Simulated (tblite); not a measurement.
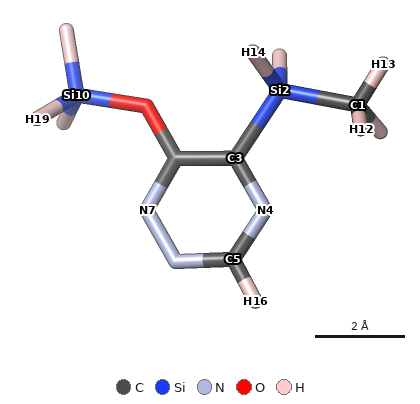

Fig. 1: The structure as given in the input (stick view, seen at a tilt; atoms are numbered from 1 in the order of the input).

## Run report: C4H9N3OSi2, geometry relaxation (part 1 of 2)

C4H9N3OSi2, computed with GFN2-xTB geometry optimisation, gas phase (tblite 0.8.0).

It belongs to a series of runs on one base structure; here: SiH2 inserted into a C-C bond.

**Input**
```
{"job": {"kind": "relax", "xc": "GFN2-xTB", "basis": "xTB"}, "charge": 0, "multiplicity": 1}
C     -2.766000    -0.580400     1.727500
Si    -1.100600    -0.966600     1.039900
C     -0.391000     0.395900     0.011500
N     -1.196100     1.505300    -0.130900
C     -0.693400     2.488300    -0.868600
N      0.500400     2.469400    -1.492200
N      1.288500     1.371800    -1.354600
C      0.847400     0.339100    -0.601400
O      1.641900    -0.776800    -0.469500
Si     3.134700    -1.078100    -1.097700
H     -3.497500    -0.399100     0.922500
H     -2.750300     0.311700     2.362800
H     -3.158700    -1.403800     2.345900
H     -0.171200    -1.257600     2.181200
H     -1.188900    -2.210200     0.245100
H     -1.298100     3.381300    -0.991000
H      3.090300    -1.067100    -2.582200
H      3.576400    -2.430900    -0.662100
H      4.122400    -0.082900    -0.593700
```

The first line tells a small driver script what to run in tblite; the rest is the geometry in Å.

Run on 1 CPU thread, shared host.

Launch command:
```bash
OMP_NUM_THREADS=1 python <driver script> task.json out
```

**What the program printed**
```
step      E/eV     max force
  0    -801.46643    2.531
  1    -801.75658    0.753
  2    -801.79882    0.565
  3    -801.83033    0.499
  4    -801.86320    0.442
  5    -801.88627    0.387
  6    -801.90113    0.456
  7    -801.91806    0.393
  8    -801.93476    0.346
  9    -801.94584    0.256
 10    -801.95323    0.171
 11    -801.95842    0.165
 12    -801.96221    0.167
 13    -801.96508    0.101
 14    -801.96711    0.163
 15    -801.96910    0.173
 16    -801.97122    0.172
 17    -801.97311    0.154
 18    -801.97456    0.095
 19    -801.97575    0.077
 20    -801.97688    0.076
 21    -801.97785    0.074
 22    -801.97856    0.077
 23    -801.97915    0.079
 24    -801.97989    0.073
 25    -801.98098    0.098
 26    -801.98229    0.121
 27    -801.98331    0.095
 28    -801.98379    0.044
 29    -801.98400    0.040
 30    -801.98415    0.031
 31    -801.98428    0.027
 32    -801.98437    0.020
 33    -801.98443    0.018
 34    -801.98449    0.016
 35    -801.98454    0.018
 36    -801.98461    0.017
 37    -801.98467    0.021
 38    -801.98472    0.021
 39    -801.98476    0.023
 40    -801.98479    0.021
 41    -801.98483    0.020
 42    -801.98488    0.021
 43    -801.98495    0.020
 44    -801.98502    0.023
 45    -801.98509    0.021
 46    -801.98514    0.020
 47    -801.98520    0.020
 48    -801.98527    0.018
 49    -801.98532    0.014
 50    -801.98536    0.011
 51    -801.98538    0.011
 52    -801.98540    0.011
 53    -801.98542    0.010
 54    -801.98545    0.009
```

**Trajectory as extended XYZ (Å, eV, eV/Å), 25 of the 55 frames kept, from step=0 to step=54**
```
19
Properties=species:S:1:pos:R:3:forces:R:3 step=0 energy=-801.46643
C    -2.7660   -0.5804    1.7275   -1.4640   0.3630   0.3990
Si   -1.1006   -0.9666    1.0399    0.9220  -1.6590   0.6840
C    -0.3910    0.3959    0.0115   -1.7380   1.8380  -0.0890
N    -1.1961    1.5053   -0.1309    1.7750  -1.2460  -0.2020
C    -0.6934    2.4883   -0.8686    1.1520  -0.4530  -0.4440
N     0.5004    2.4694   -1.4922    0.1560  -2.0000   0.9960
N     1.2885    1.3718   -1.3546   -1.6970   0.8630   0.4260
C     0.8474    0.3391   -0.6014    1.7660   0.1230  -1.0300
O     1.6419   -0.7768   -0.4695   -1.1540   1.4030  -0.0540
Si    3.1347   -1.0781   -1.0977    0.8490   0.0960  -0.4200
H    -3.4975   -0.3991    0.9225    0.2560  -0.0310   0.3990
H    -2.7503    0.3117    2.3628   -0.0540  -0.1790  -0.1940
H    -3.1587   -1.4038    2.3459    0.2430   0.3330  -0.3330
H    -0.1712   -1.2576    2.1812   -0.1580   0.1930  -0.4040
H    -1.1889   -2.2102    0.2451    0.0920   0.1950  -0.0690
H    -1.2981    3.3813   -0.9910    0.1710  -0.1350  -0.0340
H     3.0903   -1.0671   -2.5822   -0.1140   0.0820   0.4440
H     3.5764   -2.4309   -0.6621   -0.5560   0.4640   0.0670
H     4.1224   -0.0829   -0.5937   -0.4470  -0.2500  -0.1410
19
Properties=species:S:1:pos:R:3:forces:R:3 step=2 energy=-801.79882
C    -2.7915   -0.5741    1.7347    0.1140   0.0060  -0.0200
Si   -1.0837   -1.0016    1.0567   -0.0280  -0.2390   0.1900
C    -0.4105    0.4175    0.0091    0.0270  -0.2790   0.1010
N    -1.1651    1.4893   -0.1364    0.1510  -0.1330   0.0360
C    -0.6690    2.4803   -0.8790   -0.0820  -0.0960   0.0700
N     0.4962    2.4370   -1.4718    0.3050   0.0400  -0.1430
N     1.2652    1.3783   -1.3464    0.1670  -0.0810  -0.0570
C     0.8675    0.3474   -0.6175   -0.2480   0.0780   0.0420
O     1.6231   -0.7453   -0.4742    0.1600   0.3680  -0.2360
Si    3.1508   -1.0740   -1.1065   -0.0960   0.2080  -0.0450
H    -3.4945   -0.3989    0.9300   -0.1140   0.0580   0.0110
H    -2.7525    0.3098    2.3595   -0.0850   0.0910   0.0130
H    -3.1549   -1.3973    2.3395   -0.0780   0.0000   0.0050
H    -0.1728   -1.2531    2.1729    0.1720   0.0430   0.0210
H    -1.1861   -2.2075    0.2415    0.0850  -0.0900  -0.1890
H    -1.2897    3.3730   -0.9917    0.3320  -0.3090  -0.0340
H     3.0869   -1.0646   -2.5713   -0.1050   0.0800   0.1390
H     3.5600   -2.4183   -0.6596   -0.4790   0.2740   0.1220
H     4.1108   -0.0885   -0.5970   -0.1970  -0.0190  -0.0280
19
Properties=species:S:1:pos:R:3:forces:R:3 step=4 energy=-801.86320
C    -2.7917   -0.5719    1.7356    0.0730  -0.0160  -0.0230
Si   -1.0811   -1.0285    1.0738   -0.1200   0.1300  -0.1790
C    -0.4086    0.3979    0.0157   -0.2030  -0.0100   0.1220
N    -1.1504    1.4805   -0.1356   -0.1040  -0.2460   0.1730
C    -0.6560    2.4658   -0.8804    0.0640  -0.2270   0.1040
N     0.5084    2.4330   -1.4730    0.3480   0.1080  -0.2510
N     1.2716    1.3733   -1.3481   -0.0150   0.1900  -0.0670
C     0.8542    0.3559   -0.6189    0.2260  -0.1630  -0.0650
O     1.6303   -0.7118   -0.4921    0.1750  -0.2390   0.0290
Si    3.1469   -1.0571   -1.1121   -0.3010   0.1490   0.0460
H    -3.5012   -0.3947    0.9336   -0.0050   0.0280   0.0140
H    -2.7593    0.3156    2.3592   -0.0260   0.0200  -0.0150
H    -3.1599   -1.3949    2.3380   -0.1080   0.0080   0.0480
H    -0.1592   -1.2490    2.1732    0.2550  -0.0390   0.1790
H    -1.1787   -2.2135    0.2262    0.0710  -0.1000  -0.1150
H    -1.2649    3.3505   -0.9947    0.0530   0.0170  -0.0470
H     3.0777   -1.0576   -2.5595   -0.0800   0.0790  -0.2000
H     3.5181   -2.3944   -0.6489   -0.3900   0.0830   0.1680
H     4.0939   -0.0899   -0.5993    0.0850   0.2270   0.0800
19
Properties=species:S:1:pos:R:3:forces:R:3 step=7 energy=-801.91806
C    -2.7912   -0.5719    1.7367   -0.0390  -0.0370   0.0180
Si   -1.0821   -1.0489    1.0785    0.1450  -0.0090   0.0170
C    -0.4074    0.3758    0.0246    0.2020   0.0810  -0.1540
N    -1.1422    1.4593   -0.1259    0.0750   0.1100  -0.1090
C    -0.6326    2.4373   -0.8772   -0.0380   0.1490  -0.0390
N     0.5318    2.4340   -1.4848   -0.2040  -0.1880   0.1820
N     1.2842    1.3731   -1.3533    0.1100  -0.1890   0.0390
C     0.8577    0.3533   -0.6252    0.0230   0.0000   0.0300
O     1.6384   -0.7041   -0.4986   -0.2390  -0.2330   0.2070
Si    3.1285   -1.0256   -1.1194    0.2210   0.0400  -0.1110
H    -3.5060   -0.3880    0.9390    0.0620  -0.0090  -0.0260
H    -2.7670    0.3213    2.3559    0.0620  -0.0400  -0.0250
H    -3.1760   -1.3889    2.3408   -0.0530   0.0420   0.0310
H    -0.1251   -1.2482    2.1839   -0.0710  -0.0200  -0.1360
H    -1.1628   -2.2274    0.2015    0.0520   0.0440   0.0590
H    -1.2340    3.3264   -1.0011   -0.0470   0.0180   0.0160
H     3.0598   -1.0407   -2.5707   -0.0320   0.0910  -0.1180
H     3.4304   -2.3617   -0.6181   -0.2550   0.0130   0.1270
H     4.0857   -0.0658   -0.5941    0.0260   0.1380  -0.0080
19
Properties=species:S:1:pos:R:3:forces:R:3 step=9 energy=-801.94584
C    -2.7912   -0.5754    1.7379    0.0550  -0.0310  -0.0220
Si   -1.0746   -1.0541    1.0765    0.1020  -0.0260   0.0720
C    -0.3973    0.3721    0.0202    0.0750   0.0040  -0.0480
N    -1.1358    1.4518   -0.1253    0.0660   0.1250  -0.0920
C    -0.6239    2.4295   -0.8754   -0.0470   0.1250  -0.0680
N     0.5370    2.4226   -1.4835   -0.0320  -0.1830   0.1220
N     1.2981    1.3635   -1.3546    0.0370  -0.2230   0.0740
C     0.8688    0.3450   -0.6268   -0.0990  -0.0520   0.1200
O     1.6281   -0.7260   -0.4844    0.0100   0.0220  -0.0400
Si    3.1283   -1.0045   -1.1296    0.0850  -0.0290  -0.0100
H    -3.5031   -0.3851    0.9393    0.0630  -0.0290  -0.0590
H    -2.7657    0.3211    2.3519    0.0930  -0.0280  -0.0080
H    -3.1906   -1.3826    2.3461    0.0060   0.0190   0.0040
H    -0.1083   -1.2508    2.1826   -0.1530  -0.0080  -0.2050
H    -1.1493   -2.2328    0.1922    0.0410   0.0990   0.1140
H    -1.2228    3.3181   -1.0041   -0.0710   0.0560   0.0200
H     3.0469   -1.0230   -2.5911    0.0010   0.1040   0.1180
H     3.3590   -2.3434   -0.5891   -0.1090   0.0720   0.0210
H     4.0867   -0.0370   -0.5903   -0.1210  -0.0150  -0.1130
19
Properties=species:S:1:pos:R:3:forces:R:3 step=11 energy=-801.95842
C    -2.7878   -0.5785    1.7368    0.0590  -0.0040  -0.0260
Si   -1.0676   -1.0543    1.0769   -0.0870   0.0710  -0.0460
C    -0.3932    0.3731    0.0173   -0.1350  -0.0040   0.0950
N    -1.1313    1.4545   -0.1291   -0.0410  -0.0170   0.0260
C    -0.6233    2.4325   -0.8778    0.0490  -0.0310  -0.0300
N     0.5400    2.4088   -1.4783    0.1350   0.0160  -0.0690
N     1.3032    1.3495   -1.3505   -0.0670  -0.0160   0.0420
C     0.8709    0.3365   -0.6211   -0.0370  -0.1010   0.0640
O     1.6255   -0.7364   -0.4801    0.0950   0.0200  -0.0600
Si    3.1310   -0.9989   -1.1330   -0.1000  -0.0220   0.0500
H    -3.4971   -0.3860    0.9358    0.0750  -0.0300  -0.0430
H    -2.7590    0.3188    2.3497    0.0850  -0.0180  -0.0160
H    -3.1955   -1.3792    2.3484    0.0380   0.0010  -0.0190
H    -0.1101   -1.2530    2.1715    0.0000  -0.0300  -0.0270
H    -1.1419   -2.2292    0.1961    0.0340   0.0270   0.0540
H    -1.2243    3.3205   -1.0042   -0.0040   0.0390  -0.0100
H     3.0425   -1.0100   -2.5933    0.0130   0.0890   0.1060
H     3.3271   -2.3338   -0.5770   -0.0220   0.0150   0.0040
H     4.0812   -0.0258   -0.5954   -0.0900  -0.0060  -0.0970
19
Properties=species:S:1:pos:R:3:forces:R:3 step=14 energy=-801.96711
C    -2.7820   -0.5806    1.7344   -0.0280   0.0160   0.0100
Si   -1.0704   -1.0509    1.0751   -0.0040  -0.0320   0.0180
C    -0.3999    0.3726    0.0231   -0.0210   0.0270   0.0040
N    -1.1308    1.4576   -0.1315   -0.0200   0.0280  -0.0110
C    -0.6169    2.4319   -0.8829    0.0230  -0.0120   0.0040
N     0.5509    2.4005   -1.4791   -0.0200   0.0260  -0.0060
N     1.3018    1.3356   -1.3430   -0.0020   0.0180  -0.0020
C     0.8655    0.3252   -0.6119   -0.0400   0.0490  -0.0160
O     1.6267   -0.7413   -0.4797   -0.1330  -0.0280   0.0900
Si    3.1250   -0.9966   -1.1314   -0.0480  -0.0180   0.0340
H    -3.4850   -0.3894    0.9287    0.0280   0.0010  -0.0310
H    -2.7452    0.3161    2.3461    0.0410   0.0210  -0.0100
H    -3.1945   -1.3767    2.3475    0.0350  -0.0200  -0.0150
H    -0.1100   -1.2577    2.1614    0.0410  -0.0240   0.0320
H    -1.1325   -2.2256    0.2025    0.0140  -0.0510  -0.0240
H    -1.2213    3.3221   -1.0059    0.0900  -0.0370  -0.0310
H     3.0402   -0.9906   -2.5853    0.0050   0.0510  -0.0260
H     3.3006   -2.3261   -0.5668    0.0410  -0.0620   0.0090
H     4.0681   -0.0169   -0.6090   -0.0030   0.0480  -0.0290
19
Properties=species:S:1:pos:R:3:forces:R:3 step=16 energy=-801.97122
C    -2.7806   -0.5804    1.7337    0.0110  -0.0020  -0.0040
Si   -1.0731   -1.0513    1.0750    0.1240  -0.1040   0.0580
C    -0.4068    0.3746    0.0275    0.0490   0.0040  -0.0520
N    -1.1332    1.4608   -0.1327    0.0030   0.0550  -0.0220
C    -0.6110    2.4300   -0.8852   -0.0300   0.0400   0.0020
N     0.5566    2.3992   -1.4813   -0.0560  -0.0560   0.0620
N     1.3005    1.3307   -1.3395    0.0660  -0.0500  -0.0160
C     0.8587    0.3224   -0.6079   -0.0320   0.0710  -0.0060
O     1.6168   -0.7463   -0.4721   -0.1160   0.0000   0.0610
Si    3.1158   -0.9969   -1.1268   -0.0220   0.0020   0.0200
H    -3.4759   -0.3912    0.9220   -0.0210   0.0250  -0.0090
H    -2.7340    0.3166    2.3433   -0.0100   0.0300  -0.0030
H    -3.1907   -1.3773    2.3456   -0.0010  -0.0140   0.0030
H    -0.1056   -1.2626    2.1595   -0.0080  -0.0050  -0.0130
H    -1.1261   -2.2284    0.2038    0.0040  -0.0340  -0.0230
H    -1.2116    3.3201   -1.0099    0.0400   0.0270  -0.0410
H     3.0394   -0.9753   -2.5826   -0.0170   0.0200   0.0010
H     3.2908   -2.3277   -0.5608    0.0450  -0.0240  -0.0130
H     4.0603   -0.0080   -0.6192   -0.0290   0.0130  -0.0060
19
Properties=species:S:1:pos:R:3:forces:R:3 step=18 energy=-801.97456
C    -2.7779   -0.5803    1.7325    0.0630  -0.0190  -0.0240
Si   -1.0690   -1.0565    1.0768    0.0810  -0.0350  -0.0130
C    -0.4124    0.3778    0.0290    0.0020  -0.0070  -0.0210
N    -1.1361    1.4657   -0.1340   -0.0100   0.0090   0.0120
C    -0.6077    2.4305   -0.8870   -0.0280   0.0210   0.0050
N     0.5597    2.3954   -1.4806    0.0110  -0.0410   0.0200
N     1.3021    1.3255   -1.3377    0.0280  -0.0350  -0.0030
C     0.8521    0.3229   -0.6046    0.0210  -0.0110   0.0080
O     1.6021   -0.7513   -0.4620    0.0120  -0.0040  -0.0040
Si    3.1048   -0.9976   -1.1208   -0.0350   0.0180   0.0090
H    -3.4689   -0.3912    0.9159   -0.0130   0.0240   0.0360
H    -2.7249    0.3186    2.3404   -0.0410  -0.0060  -0.0190
H    -3.1871   -1.3787    2.3439   -0.0190   0.0230  -0.0010
H    -0.1017   -1.2675    2.1584    0.0180  -0.0060   0.0140
H    -1.1207   -2.2331    0.2037    0.0040  -0.0190  -0.0160
H    -1.2015    3.3218   -1.0162   -0.0110   0.0850  -0.0410
H     3.0378   -0.9613   -2.5795   -0.0460  -0.0090   0.0510
H     3.2876   -2.3313   -0.5574    0.0280   0.0350  -0.0330
H     4.0516   -0.0001   -0.6283   -0.0640  -0.0220   0.0200
19
Properties=species:S:1:pos:R:3:forces:R:3 step=20 energy=-801.97688
C    -2.7721   -0.5814    1.7302    0.0370  -0.0120  -0.0150
Si   -1.0608   -1.0624    1.0769   -0.0250   0.0440  -0.0570
C    -0.4157    0.3798    0.0282   -0.0370   0.0040   0.0200
N    -1.1386    1.4692   -0.1341   -0.0080  -0.0130   0.0090
C    -0.6071    2.4324   -0.8880    0.0100  -0.0100   0.0030
N     0.5618    2.3904   -1.4787    0.0330   0.0250  -0.0330
N     1.3048    1.3204   -1.3368   -0.0440   0.0150   0.0230
C     0.8491    0.3225   -0.6021    0.0250  -0.0550   0.0050
O     1.5930   -0.7550   -0.4553    0.0530  -0.0290  -0.0110
Si    3.0956   -0.9970   -1.1164   -0.0150   0.0060  -0.0020
H    -3.4653   -0.3896    0.9148    0.0220   0.0030   0.0380
H    -2.7221    0.3194    2.3371   -0.0170  -0.0320  -0.0260
H    -3.1859   -1.3778    2.3426   -0.0010   0.0350  -0.0130
H    -0.0975   -1.2711    2.1591    0.0490  -0.0110   0.0360
H    -1.1169   -2.2379    0.2022    0.0130  -0.0120  -0.0110
H    -1.1952    3.3283   -1.0232    0.0070   0.0290  -0.0190
H     3.0332   -0.9533   -2.5742   -0.0640  -0.0210   0.0320
H     3.2883   -2.3313   -0.5578    0.0150   0.0410  -0.0290
H     4.0417    0.0035   -0.6322   -0.0530  -0.0070   0.0490
19
Properties=species:S:1:pos:R:3:forces:R:3 step=22 energy=-801.97856
C    -2.7656   -0.5831    1.7277   -0.0140   0.0030   0.0040
Si   -1.0550   -1.0655    1.0747   -0.0320   0.0250  -0.0040
C    -0.4190    0.3810    0.0283   -0.0080   0.0050   0.0150
N    -1.1403    1.4717   -0.1341    0.0140   0.0100  -0.0190
C    -0.6057    2.4337   -0.8889    0.0200  -0.0060  -0.0070
N     0.5645    2.3874   -1.4783    0.0030   0.0260  -0.0200
N     1.3052    1.3161   -1.3347   -0.0340   0.0100   0.0230
C     0.8472    0.3196   -0.5995   -0.0140  -0.0130   0.0000
O     1.5883   -0.7592   -0.4505   -0.0030  -0.0140   0.0090
Si    3.0883   -0.9955   -1.1136    0.0220   0.0010  -0.0120
H    -3.4612   -0.3880    0.9161    0.0220  -0.0100  -0.0120
H    -2.7208    0.3183    2.3329    0.0240  -0.0100  -0.0030
H    -3.1853   -1.3750    2.3409    0.0130   0.0010  -0.0040
H    -0.0914   -1.2745    2.1610    0.0130   0.0000  -0.0140
H    -1.1127   -2.2423    0.2000    0.0190   0.0070   0.0000
H    -1.1890    3.3341   -1.0298    0.0240  -0.0350   0.0070
H     3.0247   -0.9480   -2.5685   -0.0700  -0.0240  -0.0230
H     3.2879   -2.3281   -0.5592    0.0190   0.0010  -0.0110
H     4.0301    0.0065   -0.6317   -0.0200   0.0240   0.0700
19
Properties=species:S:1:pos:R:3:forces:R:3 step=25 energy=-801.98098
C    -2.7589   -0.5849    1.7248   -0.0280   0.0080   0.0120
Si   -1.0511   -1.0672    1.0724    0.0310  -0.0470   0.0540
C    -0.4246    0.3832    0.0305    0.0270  -0.0090  -0.0180
N    -1.1404    1.4766   -0.1369    0.0030   0.0130   0.0000
C    -0.6003    2.4350   -0.8921   -0.0040   0.0060  -0.0150
N     0.5698    2.3855   -1.4804    0.0070  -0.0540   0.0350
N     1.3028    1.3103   -1.3289    0.0820  -0.0430  -0.0330
C     0.8415    0.3138   -0.5953   -0.0120   0.0500   0.0010
O     1.5808   -0.7666   -0.4428   -0.0400   0.0370  -0.0060
Si    3.0809   -0.9922   -1.1115   -0.0070   0.0210   0.0000
H    -3.4523   -0.3876    0.9139   -0.0160  -0.0080  -0.0590
H    -2.7139    0.3162    2.3275    0.0350   0.0390   0.0330
H    -3.1825   -1.3721    2.3385    0.0000  -0.0470   0.0210
H    -0.0817   -1.2789    2.1590   -0.0400   0.0180  -0.0700
H    -1.1031   -2.2461    0.1975    0.0140   0.0360   0.0130
H    -1.1772    3.3369   -1.0376   -0.0260   0.0020   0.0150
H     3.0002   -0.9444   -2.5651   -0.0450  -0.0140  -0.0280
H     3.2899   -2.3241   -0.5626    0.0280  -0.0290  -0.0010
H     4.0102    0.0157   -0.6186   -0.0060   0.0220   0.0460
19
Properties=species:S:1:pos:R:3:forces:R:3 step=27 energy=-801.98331
C    -2.7540   -0.5861    1.7227   -0.0130   0.0030   0.0100
Si   -1.0462   -1.0708    1.0726    0.0030  -0.0050   0.0060
C    -0.4300    0.3859    0.0322    0.0120  -0.0020  -0.0180
N    -1.1404    1.4824   -0.1399   -0.0170  -0.0150   0.0250
C    -0.5946    2.4363   -0.8965   -0.0030  -0.0140  -0.0010
N     0.5767    2.3805   -1.4810    0.0270  -0.0450   0.0220
N     1.3046    1.3024   -1.3249    0.0790  -0.0250  -0.0460
C     0.8355    0.3104   -0.5909    0.0330   0.0280  -0.0050
O     1.5701   -0.7725   -0.4346   -0.0090   0.0180  -0.0130
Si    3.0723   -0.9876   -1.1091   -0.0420   0.0150   0.0140
H    -3.4431   -0.3881    0.9074   -0.0140  -0.0100  -0.0210
H    -2.7035    0.3164    2.3240    0.0110   0.0200   0.0210
H    -3.1788   -1.3724    2.3371   -0.0100  -0.0270   0.0110
H    -0.0735   -1.2823    2.1522   -0.0120   0.0160  -0.0260
H    -1.0916   -2.2474    0.1957    0.0040   0.0270   0.0040
H    -1.1666    3.3402   -1.0448   -0.0380   0.0160   0.0100
H     2.9682   -0.9430   -2.5635   -0.0070   0.0040   0.0220
H     3.2975   -2.3223   -0.5679    0.0150   0.0060  -0.0100
H     3.9875    0.0271   -0.5985   -0.0190  -0.0090  -0.0050
```

The GFN2-xTB geometry optimisation behind this (19 atoms in its input) took 0.89 s of wall time on one thread of Arm Neoverse N1, with a peak memory of 0.18 GiB. The machine was shared with other jobs.
